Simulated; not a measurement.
**Ta2Ga: a trial structure relaxed**

Where does Ta2Ga go from the start given, cubic Laves (C15) type (Fd-3m, No. 227)?

Program: an electronic-structure code. Level of theory: DFT r2SCAN, scalar-relativistic, plane waves, PAW. These are calculated values, not measurements.

### Step 1. The system as given

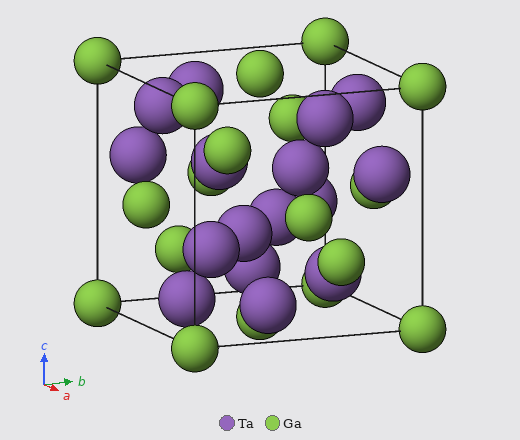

Start, viewed slightly off an axis; tantalum purple, gallium green. Atoms on the faces are drawn again on the opposite ones. The cell drawn here is the conventional one.

As a file:

```cif
data_structure
_symmetry_space_group_name_H-M 'Fd-3m:1'
_symmetry_Int_Tables_number 227
_cell_length_a 7.4350
_cell_length_b 7.4350
_cell_length_c 7.4350
_cell_angle_alpha 90.000
_cell_angle_beta 90.000
_cell_angle_gamma 90.000
_cell_volume 411.00
loop_
_atom_site_label
_atom_site_type_symbol
_atom_site_symmetry_multiplicity
_atom_site_Wyckoff_symbol
_atom_site_fract_x
_atom_site_fract_y
_atom_site_fract_z
_atom_site_occupancy
Ta1 Ta 16 c 0.12500 0.12500 0.12500 1
Ga1 Ga 8 b 0.00000 0.00000 0.50000 1
```

### Step 2. Quick check of gap, pressure and forces

Contents of input.yaml:

```yaml
crystal:
  lattice:
    - [0.0, 3.7175072942, 3.7175072942]
    - [3.7175072942, 0.0, 3.7175072942]
    - [3.7175072942, 3.7175072942, 0.0]
  atoms:
    - { symbol: Ta, position: [0.625, 0.625, 0.625] }
    - { symbol: Ta, position: [0.125, 0.625, 0.625] }
    - { symbol: Ta, position: [0.625, 0.625, 0.125] }
    - { symbol: Ta, position: [0.625, 0.125, 0.625] }
    - { symbol: Ga, position: [0.0, 0.0, 0.0] }
    - { symbol: Ga, position: [0.25, 0.25, 0.25] }
basis:
  ecutwfc: 500
kpoints:
  mp_grid: { grid: [4, 4, 4] }
hamiltonian:
  xc: r2scan
scf:
  occupations: { method: gaussian, width: 0.1 }
  lower_state_search: "off"
output:
  forces: true
  stress: true
  eigenvalues: true
```

On the command line:

```bash
dft run input.yaml --threads 1 --pin off --max-ram 2560MiB --backend cpu --events-out ev --progress --plain --runs-dir out
```

Log, shortened:

```text
Warning: RAYON_NUM_THREADS=1 ignored (pool sized by the plan → 1); use --threads N
[...]
Pseudopotentials: kind: paw
Pseudopotential: Ta, paw, valence charge 13, recommended cutoff 500 eV (meta_gga), Ta.paw
Pseudopotential: Ga, paw, valence charge 13, recommended cutoff 500 eV (meta_gga), Ga.paw
Functional definition: r2SCAN
[...]
Crystal: 6 atoms, lattice volume = 102.751 Å³
Basis set: ecut = 500 eV, 2637 PW (Γ), exchange–correlation on 160×160×160 points (64 copies of the dense FFT grid, shifted against one another)
Bands: 47, of which v1, the nominal top of the filled ones, is band 39 counted from 1 (38 counted from 0)
Symmetry: 48 space group operations
[...]
SCF converged after 8 iterations
Free energy (F): -47354.136632 eV
[...]
E sigma→0 (E₀):  -47354.122545 eV
Entropy (-TS):   -0.028173 eV (-4.696 meV/atom)
Fermi energy:    16.989410 eV
[...]
--- Forces (eV/Å), atoms counted from 1 ---
  atom   1  Ta     0.00000000    -0.00000000     0.00000000
  atom   2  Ta     0.00000000    -0.00000000     0.00000000
  atom   3  Ta     0.00000000    -0.00000000     0.00000000
  atom   4  Ta     0.00000000    -0.00000000    -0.00000000
  atom   5  Ga     0.00000000    -0.00000000     0.00000000
  atom   6  Ga     0.00000000    -0.00000000    -0.00000000
[...]
--- Stress (GPa, compression-positive) ---
       17.288094      -0.000000      -0.000000
       -0.000000      17.288094       0.000000
       -0.000000       0.000000      17.288094
  P = ⅓ Tr σ = 17.2881 GPa (172.881 kbar)
--- Band table (eV; the first three rows and the last of 8) ---
[...]
```

It took 7.7 s on 1 thread of Intel Xeon Platinum 8259CL at 2.50GHz (Skylake/Cascade Lake), shared host; peak memory 0.72 GiB.

The probe gives pressure 17.3 GPa, largest force 0.00 eV/Å, gap on this mesh none (metal). With stress or forces this large, a rough relaxation on a coarse mesh goes ahead of the careful one.

(Continued in part 2 of 3.)
